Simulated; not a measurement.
# Quasiparticle gap of SnGeH2 (chair-type functionalised monolayer), part 2 of 2

Aim: the quasiparticle gap of SnGeH2 (chair-type functionalised monolayer), starting from PBE.

PBE, then G0W0 on it, plane waves, PAW. Known limits of the many-body steps: finite bands, screening cutoff and k mesh; no spin-orbit coupling in G0W0; screening cutoff under 40 eV in some runs.

So far. Step 3 (The PBE band structure): Over mesh and path the gap is 0.609 eV, direct, at k = Γ. The program's warnings for this run: xc potential rough in thin density.

In doubt: masses and optical values from hybrid runs of this build are listed as unsure (in some of the runs), which bears on the screening that GW takes from such a start.

## Step 4: The quasiparticle correction

G0W0 replaces the xc potential by a self-energy built once from the orbitals of the start. Levels are corrected in the window of bands that the input names, at points of the mesh.

This step: G0W0 on PBE, plane waves, PAW; PAW set soft_1.

File input.yaml:

```yaml
crystal:
  lattice:
    - [4.397073052, 0.0, 0.0]
    - [-2.198536526, 3.8079769653, 0.0]
    - [0.0, 0.0, 31.3]
  atoms:
    - { symbol: Ge, position: [0.3333333333, 0.6666666667, 0.5153142298] }
    - { symbol: Sn, position: [0.6666666667, 0.3333333333, 0.4904890664] }
    - { symbol: H, position: [0.3333333333, 0.6666666667, 0.5649653993] }
    - { symbol: H, position: [0.6666666667, 0.3333333333, 0.4350346007] }
  periodic: [true, true, false]
kpoints:
  mp_grid: { grid: [6, 6, 1] }
hamiltonian:
  xc: pbe
  pseudopotentials: { kind: paw, paw: { folder: soft_1 } }
scf:
  occupations: { method: fixed }
  convergence: { dr2_threshold: 1.0e-10 }
gw:
  n_empty_bands: 1016
  ecut_chi: 90.0
  qp_bands: [v2, c2]
  qp_kpoints: band_edges
  screening: { model: contour_deformation }
```

On the command line:

```console
$ dft run input.yaml --threads 8 --pin off --max-ram 17510MiB --backend cpu --events-out ev --progress --plain --runs-dir out
```

Numbers of over 12 decimals in the logs are rounded to 6 here.

The program printed:

```text
[...]
Crystal: 4 atoms, lattice volume = 524.086 Å³
Basis set: ecut = 420 eV, 10383 PW (Γ)
Bands: 19, of which v1, the nominal top of the filled ones, is band 15 counted from 1 (14 counted from 0)
Symmetry: 6 space group operations
[...]
k-points: 7 of 36 (time reversal used)
[...]
SCF iter   1: F=—  HF=-10350.926644 eV  |F-HF|=—  |Δ(HF+E_count)|=         —  Δρ=1.97e-2  dr2=1.99e0  ethr=3.10e-3  ⟨swp⟩=5.9  Hψ=682  notcnv=0  defer=13
[...]
SCF iter  11: F=-10350.332358 eV  HF=-10350.332358 eV  |F-HF|=1.82e-11  |Δ(HF+E_count)|=  7.42e-10  Δρ=6.60e-8  dr2=1.52e-11  ethr=1.00e-12  ⟨swp⟩=14.4  Hψ=705  notcnv=0
SCF 1 converged in 11 iterations: F = -10350.332358 eV  dr2 = 1.52e-11
[...]
G₀W₀ screening: q 1/7
[... further progress lines ...]
SCF converged after 11 iterations
Free energy (F): -10350.332358 eV
[...]
Internal energy: -10350.332358 eV  (E = F + TS)
E sigma→0 (E₀):  -10350.332358 eV
Fermi energy:    -4.967307 eV
[...]
--- Band table (eV; the first three rows and the last of 7) ---
  k-point 0: bands = [... 11 lower, -10.6570, -7.2343, -4.9673, -4.9673, -4.3584, -1.2106, -1.1678, -1.1678]
  k-point 1: bands = [... 11 lower, -10.7338, -7.2884, -6.7607, -5.4100, -2.9577, -1.2367 (-1.2367°), -0.9748, -0.3683]
  k-point 2: bands = [... 11 lower, -11.2482, -8.0153, -7.3668, -6.0367, -3.1018, -1.0078, -0.5994, 0.4554]
  k-point 6: bands = [... 11 lower, -12.1599, -7.9205, -7.7019, -7.5604, -0.7769, -0.7682, -0.7657, 0.7167]
  ° read free of the cell's end (the report's vacuum.weakly_bound_levels)
--- G₀W₀: contour deformation, 7 samples at zero and on the imaginary axis and 2 off it, 36 q-points, 1016 empty bands' worth ---
  eigenvalues of the whole cell's RPA ε∞ on this k-mesh (on a slab, of 1 + 4πα/V) = 1.1171, 12.5992, 12.5992; static W/v taken at q = 0 is 0.309673
  gw.qp_kpoints: band_edges: 5 of 7 stored k-points solved, in 1 pass; an edge of the gap read off the rows below is read off those points alone
    valence top: of the k-points left out ik 5 came nearest to being solved in a further pass, in band 15 (counted from 1, as in the quasiparticle table): it holds the edge there only if its correction is more favourable than any solved in that band by at least 2.003 eV; those differ by 0.058 eV
    conduction bottom: of the k-points left out ik 5 came nearest to being solved in a further pass, in band 16 (counted from 1, as in the quasiparticle table): it holds the edge there only if its correction is more favourable than any solved in that band by at least 2.470 eV; those differ by 0.112 eV
  `?` marks the rows in doubt; gw_qp.tsv's column doubts and the gw_qp event give each row's grounds
    ik  band        ε_KS         Σx   Σc(E_QP)       V_xc       Z   E_QP_lin       E_QP  E_QP is
     0    14     -4.9673   -14.4191     0.7917   -13.2326  0.6281    -5.3970    -5.3621  root
     0    15     -4.9673   -14.4191     0.7917   -13.2326  0.6281    -5.3970    -5.3621  root
     0    16     -4.3584   -10.1822    -3.0178   -13.3852  0.6390    -4.1676    -4.1732  root
     0    17     -1.2106    -4.0000    -3.0385    -7.2957  0.6620    -0.9415    -0.9534  root
     1    14     -6.7607   -14.3138     1.4713   -12.4139  0.6028    -7.2348    -7.1893  root
     1    15     -5.4100   -14.2142     0.9581   -12.8428  0.6237    -5.8613    -5.8233  root
     1    16     -2.9577    -8.9897    -3.3910   -12.5556  0.6308    -2.7777    -2.7828  root
     1    17     -1.2367    -6.0303    -3.5670    -9.7906  0.6380    -1.0370    -1.0433  root
     2    14     -7.3668   -15.5788     2.6787   -12.2428  0.6011    -8.1381    -8.0240  root ?
     2    15     -6.0367   -14.1556     1.2784   -12.4346  0.6164    -6.5254    -6.4794  root
     2    16     -3.1018    -7.6589    -3.4169   -11.2147  0.6358    -2.9599    -2.9630  root
     2    17     -1.0078    -5.0776    -3.6539    -8.9777  0.6384    -0.7505    -0.7617  root
     3    14     -7.4879   -15.4803     2.6977   -12.1283  0.5996    -8.2565    -8.1422  root ?
     3    15     -6.2838   -14.1581     1.4080   -12.2970  0.6140    -6.7865    -6.7368  root
     3    16     -3.2192    -7.7237    -3.3971   -11.2528  0.6356    -3.0845    -3.0872  root
     3    17     -1.2900    -4.5148    -3.4899    -8.1756  0.6444    -1.1142    -1.1191  root
     4    14     -7.3479   -15.4171     2.6266   -12.1413  0.5975    -8.1030    -7.9971  root ?
     4    15     -6.3025   -13.8001     1.3325   -12.0216  0.6120    -6.7963    -6.7484  root
     4    16     -1.8362    -8.5692    -3.9518   -12.7652  0.6153    -1.5807    -1.5920  root
     4    17     -1.3858    -5.8281    -3.5368    -9.5139  0.6356    -1.2334    -1.2368  root
```

Elapsed: 7 min, on 8 threads of INTEL XEON PLATINUM 8581C at 2.10GHz (Emerald Rapids), shared host; peak memory 15 GiB; 50 min of CPU time.

This step gave:

| Quantity | Value |
| --- | --- |
| bands summed | 1031 |
| plane waves in the screening matrix | 1015 |
| q-points in the mesh | 36 |
| G0W0 gap over the corrected points | 1.189 eV |
| k of the valence top | 0, 0, 0 |
| k of the conduction bottom | 0, 0, 0 |
| starting gap on the mesh | 0.6089 eV |
| Z at the valence top | 0.6281 |
| Z at the conduction bottom | 0.6390 |
| least direct G0W0 gap over the corrected points | 1.189 eV |

Over 5 of 7 irreducible mesh points the G0W0 gap is 1.189 eV, direct, at k = Γ. The PBE gap of this run on the mesh is 0.609 eV. The two states that bound the G0W0 gap lie that far apart at the start, so the correction of the gap is 1.189 − 0.609 = +0.580 eV. The program marks 3 of the 20 corrected levels as in doubt (energies apart, Σc rises, Z under floor), neither edge state among them.

Labels follow the order of the start: v1 is the top filled band, c1 the lowest empty one; levels that stay degenerate share a row, the window can cut a multiplet, doubted levels are not marked in this list, bands outside the window were not corrected, and the list may be a part of the corrected levels. The levels before and after the correction (eV, zero at the valence-band top of each column):

|  | conduction bottom | valence top |
| --- | --- | --- |
| Kohn-Sham | 0.61 | 0.00 |
| G0W0 | 1.19 | 0.00 |

```
             level  occupation  energy (eV)
Kohn-Sham  Γ v2-v1           2        0.000
Kohn-Sham     Γ c1           0        0.609
Kohn-Sham     Γ c2           0        3.757
     G0W0  Γ v2-v1           2        0.000
     G0W0     Γ c1           0        1.189
     G0W0     Γ c2           0        4.409
```

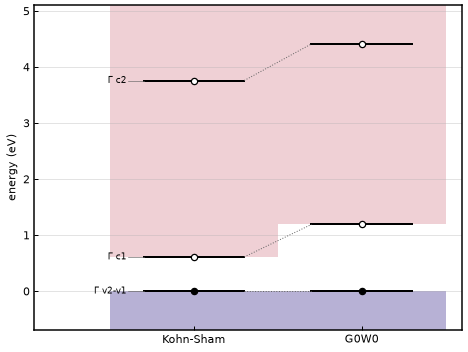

Levels before and after the correction. Shaded: valence and conduction bands. Filled marks are occupied levels, open marks empty ones.

The parts of the quasiparticle energy for the two states that bound the G0W0 gap, in eV on the run's own scale (QP = start + Σx + Σc − Vxc, with Σc at the quasiparticle energy):

```
             edge  k  band   start       Σx      Σc      Vxc      Z      QP
      valence top  Γ    14  −4.967  −14.419   0.792  −13.233  0.628  −5.362
conduction bottom  Γ    16  −4.358  −10.182  −3.018  −13.385  0.639  −4.173
```

## Step 5: Spin-orbit coupling in PBE

This run has two-component orbitals with spin-orbit coupling.

This step: DFT, PBE with spin-orbit coupling, plane waves, PAW; PAW set soft_1.

File input.yaml:

```yaml
crystal:
  lattice:
    - [4.397073052, 0.0, 0.0]
    - [-2.198536526, 3.8079769653, 0.0]
    - [0.0, 0.0, 31.3]
  atoms:
    - { symbol: Ge, position: [0.3333333333, 0.6666666667, 0.5153142298] }
    - { symbol: Sn, position: [0.6666666667, 0.3333333333, 0.4904890664] }
    - { symbol: H, position: [0.3333333333, 0.6666666667, 0.5649653993] }
    - { symbol: H, position: [0.6666666667, 0.3333333333, 0.4350346007] }
  periodic: [true, true, false]
kpoints:
  mp_grid: { grid: [6, 6, 1] }
  band_path:
    path:
      - [0, 0, 0]
      - [0.5, 0, 0]
      - [0.3333333333333, 0.3333333333333, 0]
      - [0, 0, 0]
    npoints: 10
hamiltonian:
  xc: pbe
  pseudopotentials: { kind: paw_fr, paw: { folder: soft_1 } }
scf:
  occupations: { method: fermi_dirac, width: 0.02 }
  n_extra_bands: 10
magnetization:
  noncollinear: true
  spin_orbit: true
output:
  eigenvalues: true
  forces: true
  stress: true
  write_density: true
  write_potential: true
  elf: true
  volumetric_format: npy
```

The program printed:

```text
[...]
non-collinear run that drives no moment, with spin-orbit: no starting moment large enough to seed its density (crystal.atoms[].spin), no starting occupations that ask for one, no magnetisation constraint and no magnetic field, so the semilocal B_xc is pinned to zero
Crystal: 4 atoms, lattice volume = 524.086 Å³
Basis set: ecut = 420 eV, 10383 PW (Γ), exchange–correlation on 60×60×432 points (8 copies of the dense FFT grid, shifted against one another)
Bands: 40, of which v1, the nominal top of the filled ones, is band 30 counted from 1 (29 counted from 0)
Symmetry: 6 space group operations + 6 with time reversal
[...]
k-points: 7 of 36 (time reversal used)
Projection manifold: j_resolved (fully-relativistic pseudo-atomic orbitals)
[...]
SCF iter   1: F=—  HF=-10353.169738 eV  |F-HF|=—  |Δ(HF+E_count)|=         —  Δρ=1.97e-2  dr2=1.98e0  dr2_m=0.00e0 (ungated)  ethr=3.10e-3  |M|=0.00e0 ∫|m|=0.00e0 μB  |m|>n=0.0e0 m-floor=0.0e0 τ_xc=0.0e0  β_m=0.30  ⟨swp⟩=13.6  Hψ=1973  notcnv=0
[...]
spin=Noncollinear: Resta preconditioning applied to the charge; magnetization (m_x, m_y, m_z) channels mix plain (no charge-response kernel on spin).
SCF iter   2: F=—  HF=-10352.784114 eV  |F-HF|=—  |Δ(HF+E_count)|=   3.86e-1  Δρ=1.21e-2  dr2=7.33e-1  dr2_m=0.00e0 (ungated)  ethr=3.10e-3  |M|=0.00e0 ∫|m|=0.00e0 μB  |m|>n=0.0e0 m-floor=0.0e0 τ_xc=0.0e0  β_m=0.52  ⟨swp⟩=3.1  Hψ=450  notcnv=0  defer=22
[...]
SCF iter   9: F=-10352.579775 eV  HF=-10352.579775 eV  |F-HF|=1.07e-8  |Δ(HF+E_count)|=   9.11e-8  Δρ=1.29e-6  dr2=1.33e-8  dr2_m=0.00e0 (ungated)  ethr=3.33e-10  |M|=0.00e0 ∫|m|=0.00e0 μB  |m|>n=0.0e0 m-floor=0.0e0 τ_xc=0.0e0  ⟨swp⟩=30.4  Hψ=3280  notcnv=0
SCF 1 converged in 9 iterations: F = -10352.579775 eV  dr2 = 1.33e-8
[...]
SCF converged after 9 iterations
Magnetization: |M| = 0.0000 μB,  M = (+0.0000, +0.0000, +0.0000) μB
Absolute magnetization: 0.0000 μB (∫|m|)
  site 0: m = (+0.0000, +0.0000, +0.0000) μB, |m| = 0.0000 μB  (R = 0.64 Å)
  site 1: m = (+0.0000, +0.0000, +0.0000) μB, |m| = 0.0000 μB  (R = 0.72 Å)
  site 2: m = (+0.0000, +0.0000, +0.0000) μB, |m| = 0.0000 μB  (R = 0.64 Å)
  site 3: m = (+0.0000, +0.0000, +0.0000) μB, |m| = 0.0000 μB  (R = 0.72 Å)
Free energy (F): -10352.579775 eV
[...]
Internal energy: -10352.579775 eV  (E = F + TS)
E sigma→0 (E₀):  -10352.579775 eV
Entropy (-TS):   -0.000000 eV (-0.000 meV/atom)
Fermi energy:    -4.586958 eV
[...]
--- Forces (eV/Å), atoms counted from 1 ---
  atom   1  Ge     0.00000000    -0.00000000     0.00514993
  atom   2  Sn     0.00000000     0.00000000    -0.01151466
  atom   3  H      0.00000000     0.00000000    -0.00476123
  atom   4  H     -0.00000000     0.00000000     0.01114308
  max |Σ_I F_I| component: 1.71e-5 eV/Å
--- 2D stress c σ (N/m, compression-positive) ---
       -0.001578       0.000000       0.000000
        0.000000      -0.001578       0.000000
        0.000000       0.000000       0.000000
  P = ½ c Tr σ = -0.0016 N/m
--- Band table (eV; the first three rows and the last of 7) ---
  k-point 0: bands = [... 26 lower, -5.1163, -5.1163, -4.8224, -4.8224, -4.3515, -4.3515, -1.3326 (-1.3326°), -1.3326 (-1.3326°), ... 6 higher]
  k-point 1: bands = [... 26 lower, -6.8184, -6.7084, -5.4125, -5.4015, -2.9763, -2.9386, -1.2485 (-1.2485°), -1.2322 (-1.2322°), ... 6 higher]
  k-point 2: bands = [... 26 lower, -7.3753, -7.3706, -6.0351, -6.0312, -3.0994, -3.0984, -1.0080, -1.0023, ... 6 higher]
  k-point 6: bands = [... 26 lower, -7.8121, -7.6416, -7.5702, -7.4971, -0.8265, -0.7935, -0.7725, -0.7604, ... 6 higher]
  ° read free of the cell's end (the report's vacuum.weakly_bound_levels)
```

It took 12 s on 8 threads; peak memory 2.4 GiB; 87 s of CPU time.

Numbers from this step:

```
filled bands                    : 30
gap                             : 0.4709 eV
valence top at                  : Γ
conduction bottom at            : Γ
least direct gap                : 0.4709 eV
cell height                     : 31.30 Å
thickness between outer atoms   : 4.067 Å
ionisation potential (top face) : 4.731 eV
electron affinity (top face)    : 4.260 eV
```

Over mesh and path the gap is 0.471 eV, direct, at k = Γ. PBE+SOC against PBE: 0.471 − 0.609 = −0.138 eV, with the same mesh, set of files (read in its fully relativistic form for the spin-orbit run) and cutoff, and both edges at the same k points. The program's warnings for this run: xc potential rough in thin density.

## Step 6: The runs together

Each gap is the least one over the points named; times are wall times on shared hosts, not benchmarks. A G0W0 time includes the run's own self-consistent start. Rows marked * are further runs, not shown as steps, whose inputs differ from the G0W0 step on the same start in the columns given; solver thresholds can differ too. Rows marked ? have an edge level that the program doubts.

```csv
level,mesh,"files, cutoff","bands summed, screening",points,gap (eV),valence top,conduction bottom,least direct gap (eV),time
PBE,6×6×1,"soft_1 PAW, 420 eV",-,mesh and path,0.609,Γ,Γ,0.609,2.3 s
PBE+SOC,6×6×1,"soft_1 PAW, 420 eV",-,mesh and path,0.471,Γ,Γ,0.471,12 s
G0W0@PBE*?,6×6×1,"soft_1 PAW, 420 eV","181, 27 eV",5 of 7 irreducible mesh points,1.068,Γ,Γ,1.068,16 s
G0W0@PBE*,6×6×1,"soft_1 PAW, 420 eV","487, 54 eV",5 of 7 irreducible mesh points,1.202,Γ,Γ,1.202,80 s
G0W0@PBE,6×6×1,"soft_1 PAW, 420 eV","1031, 90 eV",5 of 7 irreducible mesh points,1.189,Γ,Γ,1.189,7 min
G0W0@PBE*,3×3×1,"soft_1 PAW, 420 eV","487, 54 eV",2 of 3 irreducible mesh points,1.032,Γ,Γ,1.032,23 s
```

## Step 7: What came out

```json
{
 "PBE gap over mesh and path": "0.609 eV, direct, at k = Γ",
 "G0W0@PBE gap over 5 of 7 irreducible mesh points": "1.189 eV, direct, at k = Γ",
 "PBE+SOC gap over mesh and path": "0.471 eV",
 "GW settings": "6×6×1 mesh, 1016 empty bands, screening to 90 eV, PAW set soft_1 files",
 "known limits": "finite bands, screening cutoff and k mesh; no spin-orbit coupling in G0W0; screening cutoff under 40 eV in some runs"
}
```

Over 5 of 7 irreducible mesh points the G0W0 gap is 1.189 eV, direct, at k = Γ. The PBE gap of this run on the mesh is 0.609 eV. The two states that bound the G0W0 gap lie that far apart at the start, so the correction of the gap is 1.189 − 0.609 = +0.580 eV. The valence state moves by −5.362 − (−4.967) = −0.395 eV and the conduction state by −4.173 − (−4.358) = +0.185 eV, on the run's own scale; how far single levels stand from their limit in bands is not shown. Both edges that PBE shows over mesh and path lie at k points where levels were corrected. Levels at other points were not corrected, so a lower G0W0 gap elsewhere in the zone is not ruled out. From 181 bands and 27 eV to 1031 bands and 90 eV the gap moves by 1.189 − 1.068 = +0.121 eV (rung by rung 1.068, 1.202, 1.189 eV); bands and screening cutoff rise together, so their parts are not told apart. An edge row is in doubt in the run with 181 bands, so no limit is drawn and it is not known. With the 3×3×1 mesh in place of the 6×6×1 mesh and all else as in the G0W0@PBE row with 487 bands, the gap differs by 1.032 − 1.202 = −0.170 eV, and that of the start by 0.582 − 0.609 = −0.027 eV. G0W0 on other starts in this series, not shown as steps and not all at these settings: 1.895 eV on HSE06 (6×6×1, soft_1 PAW, 487 bands, 54 eV). PBE+SOC against PBE: 0.471 − 0.609 = −0.138 eV, with the same mesh, set of files (read in its fully relativistic form for the spin-orbit run) and cutoff, and both edges at the same k points. What spin-orbit coupling does to the G0W0 levels was not computed, so no sum with the G0W0 gap is formed. For the G0W0 step: the program marks 3 of the 20 corrected levels as in doubt (energies apart, Σc rises, Z under floor), neither edge state among them. The G0W0 runs are scalar-relativistic. G0W0 is shown with one set of atomic data (soft_1 PAW), so the error from the files is not known here. A screening cutoff under 40 eV is crude: G0W0@PBE with 181 bands at 27 eV. Failed or unusable runs on PBE in this series, left out of the table: G0W0@PBE (6×6×1 mesh, soft_1 PAW files, 420 eV, 1866 empty bands) reached its time limit after 25 min.

[Paths, hosts, dates, memory and timing lines, banners, echoed tables and standing remarks are left out of the program output.]

[Logs are printed without paths, hosts, clocks, repeated set-up lines and the standing remarks that a program may print on its own settings, such as how far it seeks lower states.]

[Runs of the session that timed out or met a known fault of the program may be left out.]

[Cells called generated may have been cut or substituted from an entry of the Crystallography Open Database or the Materials Project.]

[Hosts, paths, dates, database ids (printed as entryN), source tags and the programs' standing remarks are cut or masked in the printed files.]
